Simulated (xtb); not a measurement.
# CH4BClO (SMILES COBCl) at GFN0-xTB

Aim: the vertical singlet–triplet gap of CH4BClO at GFN0-xTB, from 2 runs. 

The calculation is run with xtb 6.7.1.

18 further runs of the same task are left out: 18 set aside as unsound or not needed.

### 1 The molecule

CH4BClO has 8 atoms, charge 0, and is taken as a singlet. SMILES: `COBCl`. The shape is that of a PBE0-D4/def2-TZVP optimisation. This is one conformer, not always the lowest.

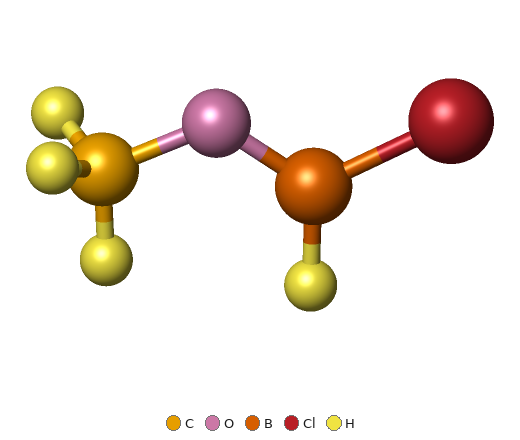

The structure, seen from a chosen angle (carbon amber, oxygen pink, boron orange, chlorine red, hydrogen yellow).

### 2 Energy and forces at GFN0-xTB

File coord:

```
$coord
      0.346953716481      2.087580449874     -0.147020692496  c
      0.381535704562     -0.365095087278     -1.215849788584  o
     -0.332780770547     -2.394849917738      0.097131922806  b
     -0.220342066131     -5.353594111065     -1.398586304836  cl
     -0.899320662709      3.281131470188     -1.275376161510  h
     -0.316340153262      2.050163872606      1.808467901267  h
      2.256521965416      2.862179188358     -0.212783161633  h
     -1.041994985119     -2.275608199274      2.238758539844  h
$end
```

On the command line:

```console
$ xtb coord --json --gfn 0 --grad -P 1 | tee coord.out
```

What it wrote:

```text
* xtb version 6.7.1
[...]
          :  # basis functions                  30          :
[...]
          :  # electrons                        24          :
[...]
 Zeroth order Hamiltonian       ...        0 min,  0.000 sec ( 16.753%)
[...]
         ::                     SUMMARY                     ::
         :::::::::::::::::::::::::::::::::::::::::::::::::::::
         :: total energy             -13.275500210964 Eh    ::
         :: gradient norm              0.009247679941 Eh/a0 ::
         :: HOMO-LUMO gap              5.812321850789 eV    ::
         ::.................................................::
         :: H0 energy                -13.331580013864 Eh    ::
         :: repulsion energy           0.101924867848 Eh    ::
         :: electrostat energy        -0.023902306122 Eh    ::
         :: -> Gsolv                   0.000000000000 Eh    ::
         ::    -> Gsasa                0.000000000000 Eh    ::
         ::    -> Gshift               0.000000000000 Eh    ::
         :: dispersion energy         -0.001549287443 Eh    ::
         :: short-range corr.         -0.020393471382 Eh    ::
         :: add. restraining           0.000000000000 Eh    ::
         :: total charge               0.000000000000 e     ::
         :::::::::::::::::::::::::::::::::::::::::::::::::::::
[...]
        12        2.0000           -0.4270253             -11.6199 (HOMO)
        13                         -0.2134264              -5.8076 (LUMO)
[...]
     #   Z          covCN         q      C6AA      α(0)
     1   6          3.645    -0.115    25.732     7.370
     2   8          1.644    -0.243    17.912     5.725
     3   5          2.561     0.074    35.520     9.883
     4  17          0.829    -0.156   101.956    15.435
     5   1          0.924     0.119     1.618     1.989
     6   1          0.924     0.097     1.809     2.103
     7   1          0.924     0.120     1.617     1.989
     8   1          0.929     0.104     1.752     2.070
[...]
     #   Z sym  total        # sym  WBO       # sym  WBO       # sym  WBO
 ---------------------------------------------------------------------------
     1   6      3.945 --     7      0.981     5      0.981     2      0.980
                             6      0.978
     2   8      2.268 --     3      1.206     1      0.980
     3   5      2.970 --     2      1.206     8      0.871     4      0.864
     4  17      0.928 --     3      0.864
     5   1      1.002 --     1      0.981
     6   1      0.982 --     1      0.978
     7   1      1.002 --     1      0.981
     8   1      0.892 --     3      0.871
 ---------------------------------------------------------------------------
[...]
          | TOTAL ENERGY              -13.275500210964 Eh   |
          | GRADIENT NORM               0.009247679941 Eh/α |
          | HOMO-LUMO GAP               5.812321850789 eV   |
           -------------------------------------------------
[...]
```

Standard error:

```text
normal termination of xtb
```

It took 0.022 s on 1 thread of Arm Neoverse V1, shared host.

### 3 The triplet

coord is that of step 2.

On the command line:

```console
$ xtb coord --grad -c 0 -u 2 --gfn0 --json -P 1 > run.log 2> xtb.err
```

What it wrote (excerpt; [...] marks lines left out):

```text
* xtb version 6.7.1
[...]
[WARNING] Please study the warnings concerning your input carefully
-1- prog_main_parseArguments: The use of '--gfn0' is discouraged, please use '--gfn 0' next time
########################################################################
[...]
          :  # basis functions                  30          :
[...]
          :  # electrons                        24          :
[...]
 Zeroth order Hamiltonian       ...        0 min,  0.000 sec ( 15.238%)
[...]
         ::                     SUMMARY                     ::
         :::::::::::::::::::::::::::::::::::::::::::::::::::::
         :: total energy             -13.061968584413 Eh    ::
         :: gradient norm              0.152616840639 Eh/a0 ::
         :: HOMO-LUMO gap              1.482042825960 eV    ::
         ::.................................................::
         :: H0 energy                -13.118048387313 Eh    ::
         :: repulsion energy           0.101924867848 Eh    ::
         :: electrostat energy        -0.023902306122 Eh    ::
         :: -> Gsolv                   0.000000000000 Eh    ::
         ::    -> Gsasa                0.000000000000 Eh    ::
         ::    -> Gshift               0.000000000000 Eh    ::
         :: dispersion energy         -0.001549287443 Eh    ::
         :: short-range corr.         -0.020393471382 Eh    ::
         :: add. restraining           0.000000000000 Eh    ::
         :: total charge               0.000000000000 e     ::
         :::::::::::::::::::::::::::::::::::::::::::::::::::::
[...]
        13        1.0000           -0.2134264              -5.8076 (HOMO)
        14                         -0.1589623              -4.3256 (LUMO)
[...]
          | TOTAL ENERGY              -13.061968584413 Eh   |
          | GRADIENT NORM               0.152616840639 Eh/α |
          | HOMO-LUMO GAP               1.482042825960 eV   |
           -------------------------------------------------
[...]
```

Standard error:

```text
normal termination of xtb
```

Run time: 0.022 s. Hardware: 1 thread of Arm Neoverse V1, shared host.

### 4 What came out

At GFN0-xTB:

```
                                        quantity         value
                           singlet: total energy  -13.27550 Eh
                          singlet: dipole moment        2.95 D
                            singlet: HOMO energy     -11.62 eV
                            singlet: LUMO energy      -5.81 eV
                          singlet: HOMO–LUMO gap       5.81 eV
                      singlet: dispersion energy  -4.07 kJ/mol
               singlet: largest force on an atom    0.253 eV/Å
         singlet: mean polarisability (D4 model)    46.6 bohr³
                           triplet: total energy  -13.06197 Eh
                          triplet: dipole moment        7.45 D
            triplet: HOMO energy (partly filled)      -5.81 eV
                            triplet: LUMO energy      -4.33 eV
                      triplet: dispersion energy  -4.07 kJ/mol
               triplet: largest force on an atom    5.993 eV/Å
         triplet: mean polarisability (D4 model)    46.6 bohr³
vertical energy of the triplet above the singlet      5.810 eV
```

What this shows: The method runs without spin polarisation, so open shells lack the exchange term that lowers high spin: such gaps come out too high and can have the wrong sign. The largest force (singlet) is 0.25 eV/Å: the shape isn't a stationary point for this species at this level. At this shape the triplet lies 5.81 eV (134 kcal/mol) above the singlet.
